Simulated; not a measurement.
# Changing one interface of ZrN/WS2/TaN

Aim: how does a layer inserted at one face change the conductance of ZrN/WS2/TaN? The lower electrode is ZrN rock salt(111), the upper one TaN rock salt(111); the barrier is WS2 3R layers (two layers in the relaxed core). In the first transport cell, after relaxation, the nearest pair of electrode and barrier is N–S at 3.37 Å, at a slant, too long for a bond, at the lower face and Ta–S at 2.66 Å, at a slant, at the upper one. A gap without bonds adds to the barrier. Added layers are forced onto the same net, whatever their own spacing. All share a net of side 3.253 Å, which strains the lower electrode by +0.0 %, the upper one by +4.1 % and the barrier by +2.6 %, against typed lattice constants near PBE's. The first steps treat the bulk electrodes alone.

Main program and level: unnamed code; PBE+D3(BJ) DFT, plane waves, PAW files, in the first sound run; inputs show where later runs differ.

**1. The structure**

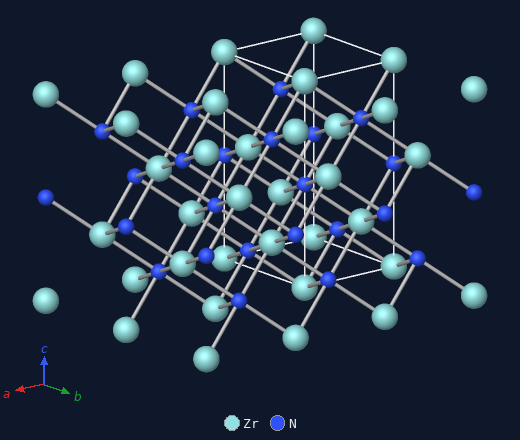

The starting structure, seen from a free direction (zirconium light teal, nitrogen blue). 3×2×1 cells are drawn. Bonds to atoms that aren't drawn are left out. Some periodic images of atoms are drawn too.

As a file:

```cif
data_structure
_symmetry_space_group_name_H-M 'P 1'
_symmetry_Int_Tables_number 1
_cell_length_a 3.2530
_cell_length_b 3.2530
_cell_length_c 7.9669
_cell_angle_alpha 90.000
_cell_angle_beta 90.000
_cell_angle_gamma 120.000
_cell_volume 73.01
loop_
_atom_site_label
_atom_site_type_symbol
_atom_site_fract_x
_atom_site_fract_y
_atom_site_fract_z
_atom_site_occupancy
Zr1 Zr 0.00000 0.00000 0.00000 1
N2 N 0.33333 0.66667 0.16667 1
Zr3 Zr 0.66667 0.33333 0.33333 1
N4 N 0.00000 0.00000 0.50000 1
Zr5 Zr 0.33333 0.66667 0.66667 1
N6 N 0.66667 0.33333 0.83333 1
```

**2. Layer spacing of the electrode, electrode ZrN rock salt(111)**

The electrode is held to the junction's net and relaxed along the normal; its spacing is used for the ideal lead layers.

Contents of input.yaml:

```yaml
crystal:
  lattice:
    - [3.253, 0.0, 0.0]
    - [-1.6265, 2.8171806385, 0.0]
    - [0.0, 0.0, 7.9669042219]
  atoms:
    - { symbol: Zr, position: [0.0, 0.0, 0.0] }
    - { symbol: "N", position: [0.3333333333, 0.6666666667, 0.1666666667] }
    - { symbol: Zr, position: [0.6666666667, 0.3333333333, 0.3333333333] }
    - { symbol: "N", position: [0.0, 0.0, 0.5] }
    - { symbol: Zr, position: [0.3333333333, 0.6666666667, 0.6666666667] }
    - { symbol: "N", position: [0.6666666667, 0.3333333333, 0.8333333333] }
kpoints:
  mp_grid: { grid: [12, 12, 4] }
scf:
  occupations: { method: fermi_dirac, width: 0.1 }
  max_iter: 150
hamiltonian:
  xc: pbe
  dispersion: d3bj
relax:
  f_tol: 0.01
  max_steps: 40
  cell: { fix: [a, b, angles] }
```

Started as:

```bash
$ dft run input.yaml --threads 4 --pin off --max-ram 10240MiB --backend cpu --events-out ev --progress --plain --runs-dir out
```

Numbers of over 12 decimals in the logs are rounded to 6 here.

The program printed:

```text
Engine: dft, aarch64-unknown-linux-gnu
Pseudopotentials: kind: paw
Pseudopotential: Zr, paw, valence charge 12, recommended cutoff 420 eV (normal), Zr.paw
Pseudopotential: N, paw, valence charge 5, recommended cutoff 420 eV (normal), N.paw
Functional definition: PBE
  parameter kappa = 0.804
  parameter beta = 0.066725
  exchange = pbe_x(kappa = kappa, mu = beta*pi^2/3)
  correlation = pbe_c(beta = beta)
Crystal: 6 atoms, lattice volume = 73.011 Å³
Basis set: ecut = 420 eV, 1515 PW (Γ), exchange–correlation on 48×48×108 points (8 copies of the dense FFT grid, shifted against one another)
Bands: 32, of which v1, the nominal top of the filled ones, is band 26 counted from 1 (25 counted from 0)
Symmetry: 36 space group operations
Space group: R-3m (ITA 166), of the structure as read, at distance tolerance 4.2e-5 Å
k-points: 69 of 576
Non-local potential: Zr, projectors of the file, l = 0: 3, l = 1: 2, l = 2: 2, l = 3: 2
Non-local potential: N, projectors of the file, l = 0: 2, l = 1: 2, l = 2: 1
PAW form: soft (Blöchl's): semilocal exchange-correlation on the pseudo side does not see the compensation charge
PAW one-centre angular grid: Zr, 590 points (default); XC on 64 Gauss nodes
PAW one-centre angular grid: N, 110 points (default); XC on 64 Gauss nodes
Initial density: superposition of atomic densities (neutral atoms: chi_scale 0, normalization atom), corrected by the library's trained network
Initial wavefunctions: pseudopotential atomic-orbital guess
Functional: x = pbe(κ = 0.804, μ = 0.219515), c = pbe(β = 0.066725)
SCF iter   1: F=—  HF=-13716.500227 eV  |F-HF|=—  |Δ(HF+E_count)|=         —  Δρ=1.22e-3  dr2=1.19e-3  ethr=1.77e-3  ⟨swp⟩=4.6  Hψ=8368  notcnv=0
preconditioner: auto → Kerker (q_TF=auto, 2.570 Å⁻¹)  [metal: Δε(μ)=0.037 eV  Ē_g=17.380 eV  σ=0.100 eV  W_gap=0.09  n_scr=24 (ndim 8)  ℏωp=29.2 eV  f_vac=0.000  D(μ)=1.88/eV (n_scr^D=4)]
SCF iter   2: F=—  HF=-13716.498041 eV  |F-HF|=—  |Δ(HF+E_count)|=   2.19e-3  Δρ=4.34e-4  dr2=8.00e-5  ethr=2.34e-6  ⟨swp⟩=2.0  Hψ=4514  notcnv=0
SCF iter   3: F=—  HF=-13716.498103 eV  |F-HF|=—  |Δ(HF+E_count)|=   6.26e-5  Δρ=2.21e-4  dr2=2.21e-5  ethr=1.57e-7  ⟨swp⟩=2.1  Hψ=3201  notcnv=0
SCF iter   4: F=—  HF=-13716.498118 eV  |F-HF|=—  |Δ(HF+E_count)|=   1.45e-5  Δρ=3.71e-5  dr2=5.25e-7  ethr=4.34e-8  ⟨swp⟩=2.0  Hψ=3736  notcnv=0
SCF iter   5: F=—  HF=-13716.498118 eV  |F-HF|=—  |Δ(HF+E_count)|=   2.63e-7  Δρ=1.13e-5  dr2=1.02e-7  ethr=1.03e-9  ⟨swp⟩=2.0  Hψ=3887  notcnv=0
SCF iter   6: F=-13716.498118 eV  HF=-13716.498118 eV  |F-HF|=3.38e-10  |Δ(HF+E_count)|=   1.07e-8  Δρ=2.47e-6  dr2=2.98e-9  ethr=1.96e-10  ⟨swp⟩=3.7  Hψ=6163  notcnv=0
SCF 1 converged in 6 iterations: F = -13716.498118 eV  dr2 = 2.98e-9
  greatest PAW one-centre occupation: 0.995 electrons in one spin orbital (limit 2), on the Zr atom at site 4 (counted from 0), in its partial waves of l = 0
relax step   1: F+E_penalty+E_count = -13716.49811815 eV  Δ(F+E_penalty+E_count) = +0.000e0 eV  max|allowed force component| = 8.249e-27 eV/Å  Δτ_max = 0.0000 Å  P = -6.647 GPa  Ω = 73.011 Å³  fix = [a, b, alpha, beta, gamma]  reactions: a -6.628, b -6.628 GPa  (6 SCF iters, dr2 threshold 1.00e-7 eV, accepted)
Crystal: 6 atoms, lattice volume = 70.590 Å³
Basis set: ecut = 420 eV, 1369 PW (Γ), exchange–correlation on 48×48×108 points (8 copies of the dense FFT grid, shifted against one another)
Initial density: handed on by an earlier stage of this run
Initial wavefunctions: those handed on with the density
iter 1 solved again at ethr=4.01e-5 eV; its pass at ethr=3.10e-3 eV (dr2=2.05e-2 eV) is discarded
SCF iter   1: F=—  HF=-13716.504869 eV  |F-HF|=—  |Δ(HF+E_count)|=         —  Δρ=5.34e-3  dr2=2.08e-2  ethr=4.01e-5  ⟨swp⟩=1.3  Hψ=12117  notcnv=0
preconditioner: auto → Kerker (q_TF=auto, 2.584 Å⁻¹)  [metal: Δε(μ)=0.016 eV  Ē_g=17.520 eV  σ=0.100 eV  W_gap=0.04  n_scr=24 (ndim 8)  ℏωp=29.6 eV  f_vac=0.000  D(μ)=1.75/eV (n_scr^D=4)]
SCF iter   2: F=—  HF=-13716.500187 eV  |F-HF|=—  |Δ(HF+E_count)|=   4.68e-3  Δρ=1.42e-3  dr2=1.15e-3  ethr=4.01e-5  ⟨swp⟩=2.0  Hψ=3094  notcnv=0
SCF iter   3: F=—  HF=-13716.499992 eV  |F-HF|=—  |Δ(HF+E_count)|=   1.95e-4  Δρ=8.17e-4  dr2=4.20e-4  ethr=2.25e-6  ⟨swp⟩=1.0  Hψ=2208  notcnv=0
SCF iter   4: F=—  HF=-13716.499902 eV  |F-HF|=—  |Δ(HF+E_count)|=   8.98e-5  Δρ=1.15e-4  dr2=6.19e-6  ethr=8.23e-7  ⟨swp⟩=3.0  Hψ=4132  notcnv=0
SCF iter   5: F=-13716.499904 eV  HF=-13716.499904 eV  |F-HF|=3.98e-8  |Δ(HF+E_count)|=   1.09e-6  Δρ=1.73e-5  dr2=1.55e-7  ethr=1.18e-9  ⟨swp⟩=4.0  Hψ=7838  notcnv=0
SCF 2 converged in 5 iterations: F = -13716.499904 eV  dr2 = 1.55e-7
  greatest PAW one-centre occupation: 0.996 electrons in one spin orbital (limit 2), on the Zr atom at site 4 (counted from 0), in its partial waves of l = 0
relax step   2: F+E_penalty+E_count = -13716.49990359 eV  Δ(F+E_penalty+E_count) = -1.785e-3 eV  max|allowed force component| = 3.556e-27 eV/Å  Δτ_max = 0.0000 Å  P = +1.908 GPa  Ω = 70.590 Å³  energy of the carried Pulay correction = +5.563e-3 eV  fix = [a, b, alpha, beta, gamma]  (5 SCF iters, dr2 threshold 6.00e-7 eV, rejected (line search))
Crystal: 6 atoms, lattice volume = 71.870 Å³
Basis set: ecut = 420 eV, 1395 PW (Γ), exchange–correlation on 48×48×108 points (8 copies of the dense FFT grid, shifted against one another)
iter 1 solved again at ethr=1.25e-5 eV; its pass at ethr=3.10e-3 eV (dr2=6.39e-3 eV) is discarded
SCF iter   1: F=—  HF=-13716.527123 eV  |F-HF|=—  |Δ(HF+E_count)|=         —  Δρ=2.95e-3  dr2=6.55e-3  ethr=1.25e-5  ⟨swp⟩=1.2  Hψ=11198  notcnv=0
preconditioner: auto → Kerker (q_TF=auto, 2.577 Å⁻¹)  [metal: Δε(μ)=0.040 eV  Ē_g=17.430 eV  σ=0.100 eV  W_gap=0.10  n_scr=24 (ndim 8)  ℏωp=29.4 eV  f_vac=0.000  D(μ)=1.81/eV (n_scr^D=4)]
SCF iter   2: F=—  HF=-13716.525667 eV  |F-HF|=—  |Δ(HF+E_count)|=   1.46e-3  Δρ=7.67e-4  dr2=3.34e-4  ethr=1.25e-5  ⟨swp⟩=2.0  Hψ=3093  notcnv=0
SCF iter   3: F=—  HF=-13716.525613 eV  |F-HF|=—  |Δ(HF+E_count)|=   5.42e-5  Δρ=4.44e-4  dr2=1.26e-4  ethr=6.54e-7  ⟨swp⟩=1.0  Hψ=2208  notcnv=0
SCF iter   4: F=—  HF=-13716.525580 eV  |F-HF|=—  |Δ(HF+E_count)|=   3.25e-5  Δρ=6.08e-5  dr2=1.82e-6  ethr=2.46e-7  ⟨swp⟩=2.9  Hψ=4064  notcnv=0
SCF iter   5: F=—  HF=-13716.525588 eV  |F-HF|=—  |Δ(HF+E_count)|=   7.73e-6  Δρ=8.52e-6  dr2=4.14e-8  ethr=3.58e-9  ⟨swp⟩=2.0  Hψ=3336  notcnv=0
SCF iter   6: F=—  HF=-13716.525588 eV  |F-HF|=—  |Δ(HF+E_count)|=   1.85e-8  Δρ=2.58e-6  dr2=3.15e-9  ethr=8.13e-11  ⟨swp⟩=2.2  Hψ=3911  notcnv=0
SCF iter   7: F=-13716.525588 eV  HF=-13716.525588 eV  |F-HF|=1.46e-11  |Δ(HF+E_count)|=   1.39e-9  Δρ=2.68e-7  dr2=3.10e-11  ethr=1.00e-12  ⟨swp⟩=3.1  Hψ=9213  notcnv=0
SCF 3 converged in 7 iterations: F = -13716.525588 eV  dr2 = 3.10e-11
relax step   3: F+E_penalty+E_count = -13716.52558817 eV  Δ(F+E_penalty+E_count) = -2.747e-2 eV  max|allowed force component| = 6.176e-29 eV/Å  Δτ_max = 0.0000 Å  P = -2.795 GPa  Ω = 71.870 Å³  energy of the carried Pulay correction = +2.599e-3 eV  fix = [a, b, alpha, beta, gamma]  reactions: a -4.076, b -4.076 GPa  (7 SCF iters, accepted)
[...]
relax step   4: F+E_penalty+E_count = -13716.52571253 eV  Δ(F+E_penalty+E_count) = -1.244e-4 eV  max|allowed force component| = 2.890e-27 eV/Å  Δτ_max = 0.0000 Å  P = -2.650 GPa  Ω = 71.829 Å³  energy of the carried Pulay correction = +2.694e-3 eV  fix = [a, b, alpha, beta, gamma]  reactions: a -3.978, b -3.978 GPa  (3 SCF iters, dr2 threshold 1.37e-7 eV, accepted)
[...]
relax step   5: F+E_penalty+E_count = -13716.52336883 eV  Δ(F+E_penalty+E_count) = +2.344e-3 eV  max|allowed force component| = 1.405e-28 eV/Å  Δτ_max = 0.0000 Å  P = -2.701 GPa  Ω = 71.829 Å³  fix = [a, b, alpha, beta, gamma]  reactions: a -4.008, b -4.008 GPa  stress off target by 8.50e-2 GPa on what of the cell is left free  SCF on the basis re-selected at this cell (its energy is not comparable with the rows above)  (5 SCF iters)
[...]
relax step   6: F+E_penalty+E_count = -13716.52340663 eV  Δ(F+E_penalty+E_count) = -3.780e-5 eV  max|allowed force component| = 8.146e-27 eV/Å  Δτ_max = 0.0000 Å  P = -2.649 GPa  Ω = 71.814 Å³  energy of the carried Pulay correction = +3.395e-5 eV  fix = [a, b, alpha, beta, gamma]  reactions: a -3.974, b -3.974 GPa  (3 SCF iters, dr2 threshold 1.81e-8 eV, accepted)
iter 1 solved again at ethr=3.75e-8 eV; its pass at ethr=3.10e-3 eV (dr2=1.91e-5 eV) is discarded
SCF iter   1: F=—  HF=-13716.523380 eV  |F-HF|=—  |Δ(HF+E_count)|=         —  Δρ=5.06e-6  dr2=1.60e-8  ethr=3.75e-8  ⟨swp⟩=3.1  Hψ=15059  notcnv=0
SCF iter   2: F=—  HF=-13716.523387 eV  |F-HF|=—  |Δ(HF+E_count)|=   6.62e-6  Δρ=3.25e-6  dr2=7.29e-9  ethr=3.15e-11  ⟨swp⟩=2.0  Hψ=3773  notcnv=0
SCF iter   3: F=—  HF=-13716.523387 eV  |F-HF|=—  |Δ(HF+E_count)|=   1.78e-9  Δρ=9.86e-7  dr2=5.77e-10  ethr=1.43e-11  ⟨swp⟩=2.6  Hψ=3536  notcnv=0
SCF iter   4: F=-13716.523387 eV  HF=-13716.523387 eV  |F-HF|=2.36e-11  |Δ(HF+E_count)|=  7.64e-11  Δρ=4.44e-7  dr2=4.76e-11  ethr=1.00e-12  ⟨swp⟩=3.0  Hψ=8633  notcnv=0
SCF 7 converged in 4 iterations: F = -13716.523387 eV  dr2 = 4.76e-11
relax step   7: F+E_penalty+E_count = -13716.52338671 eV  Δ(F+E_penalty+E_count) = +1.993e-5 eV  max|allowed force component| = 2.431e-28 eV/Å  Δτ_max = 0.0000 Å  P = -2.650 GPa  Ω = 71.814 Å³  fix = [a, b, alpha, beta, gamma]  reactions: a -3.974, b -3.974 GPa  stress off target by 5.91e-4 GPa on what of the cell is left free  SCF on the basis re-selected at this cell (its energy is not comparable with the rows above)  (4 SCF iters)
basis re-selected at this cell: Δ(F+E_penalty+E_count) = +1.993e-5 eV, ΔP = -0.000 GPa vs the last step (what re-selecting the basis moved, of the pressure what is left beyond the Pulay correction that the steps carried, after the strain that the cell walked since its last selection, with what the two solves' SCF thresholds leave and, on support functions, any second-order correction that the steps lacked; it is no m [...]
SCF converged after 4 iterations
Free energy (F): -13716.523387 eV
Harris-Foulkes:  -13716.523387 eV  (|F-HF|=2.36e-11)
Internal energy: -13716.462650 eV  (E = F + TS)
E sigma→0 (E₀):  -13716.493018 eV
Entropy (-TS):   -0.060736 eV (-10.123 meV/atom)
Fermi energy:    17.801545 eV
--- Per-component energies (eV) ---
  E_band       = -71.646595
  E_kinetic    = 1404.310436
  E_local      = -1857.141683  (includes V_loc(G=0)·N_el)
  E_nonlocal   = 369.566050
  E_hartree    = 559.805664
  E_xc         = -673.340603
  E_vxc        = -812.964973  (∫ρ·V_xc dr)
  E_paw        = -9241.413446  (= ΣΔE_a)
  E_vpaw       = -295.028089  (= ΣTr[D̂ρ^β])
  E_aug_tail   = 0.000352  (compensation charges beyond the density's cutoff)
  E_ewald      = -4275.675098
  E_disp       = -2.574321  (pairwise vdW)
  E_smearing   = -0.060736  (= −TS)
  E_closure    = -0.000000  (closes the sum)
  Σ components = -13716.523387   (vs F -13716.523387, Δ=0.00e0)
--- Forces (eV/Å), atoms counted from 1 ---
  atom   1  Zr     0.00000000    -0.00000000    -0.00000000
  atom   2  N      0.00000000     0.00000000     0.00000000
  atom   3  Zr    -0.00000000     0.00000000     0.00000000
  atom   4  N     -0.00000000     0.00000000     0.00000000
  atom   5  Zr     0.00000000     0.00000000     0.00000000
  atom   6  N      0.00000000    -0.00000000     0.00000000
  max |Σ_I F_I| component: 2.01e-28 eV/Å
--- Stress (GPa, compression-positive) ---
       -3.974149      -0.000000       0.000000
       -0.000000      -3.974149       0.000000
        0.000000       0.000000      -0.000591
  P = ⅓ Tr σ = -2.6496 GPa (-26.496 kbar)
--- Relaxed structure (5 steps of the walk, 4 accepted, 2 SCFs on fresh bases) ---
  F+E_penalty+E_count = -13716.52338671 eV   max|allowed force component| = 2.431e-28 eV/Å   (the final SCF, on the basis selected at the relaxed cell)
  cell:  # Å, volume = 71.8139 Å³
    - [3.253000, 0, 0]
    - [-1.626500, 2.817181, 0]
    - [0, 0, 7.836275]
  atoms:
    - { symbol: Zr, position: [0, 0, 0] }
    - { symbol: N, position: [0.333333, 0.666667, 0.166667] }
    - { symbol: Zr, position: [0.666667, 0.333333, 0.333333] }
    - { symbol: N, position: [0, 0, 0.500000] }
    - { symbol: Zr, position: [0.333333, 0.666667, 0.666667] }
    - { symbol: N, position: [0.666667, 0.333333, 0.833333] }
```

Run time: 12 s. Hardware: 4 threads of Arm Neoverse V2, shared host; peak memory 0.47 GiB.

This run has no spin polarisation although its electron count is odd.

Relaxation path:

| step | energy less that of the first step (eV) | largest force component (eV/Å) | pressure (GPa) | volume (Å³) |
| --- | --- | --- | --- | --- |
| 1 | 0.0000 | 0.0000 | -6.65 | 73.01 |
| 2 | -0.0018 | 0.0000 | 1.91 | 70.59 |
| 3 | -0.0275 | 0.0000 | -2.80 | 71.87 |
| 4 | -0.0276 | 0.0000 | -2.65 | 71.83 |
| 5* | -0.0253 | 0.0000 | -2.70 | 71.83 |
| 6 | -0.0253 | 0.0000 | -2.65 | 71.81 |
| 7* | -0.0253 | 0.0000 | -2.65 | 71.81 |

Relaxation steps marked * repeat the geometry before them on a plane-wave basis chosen anew for their cell, so energy and pressure can jump there. Relaxation step 2 was tried and not accepted.

The run keeps the 36 symmetry operations that it works with, so distortions that break them were not tested.

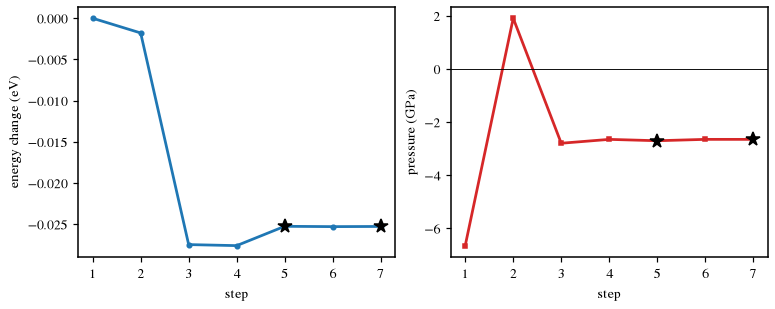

Energy and pressure along the relaxation. Stars mark steps on a basis chosen anew.

```
     cell as run  before  after  change
           a (Å)   3.253  3.253  -0.0 %
           b (Å)   3.253  3.253  -0.0 %
           c (Å)   7.967  7.836  -1.6 %
volume (Å³/atom)   12.17  11.97  -1.6 %
```

Final coordinates:

```xyz
6
Lattice="3.2530 0.0000 0.0000 -1.6265 2.8172 0.0000 0.0000 0.0000 7.8363" Properties=species:S:1:pos:R:3 pbc="T T T"
Zr    0.0000    0.0000    0.0000
N     0.0000    1.8781    1.3060
Zr    1.6265    0.9391    2.6121
N     0.0000    0.0000    3.9181
Zr    0.0000    1.8781    5.2242
N     1.6265    0.9391    6.5302
```

Numbers from this step:

```yaml
free_energy: -13716.5234 eV
fermi_energy: 17.80 eV
pressure: -2.650 GPa
```

(Continued in part 2 of 8.)

[Logs are printed without paths, hosts, clocks, repeated set-up lines and the standing remarks that a program may print on its own settings, such as how far it seeks lower states.]

[Hosts, paths, dates, database ids (printed as entryN), source tags and the programs' standing remarks are cut or masked in the printed files.]
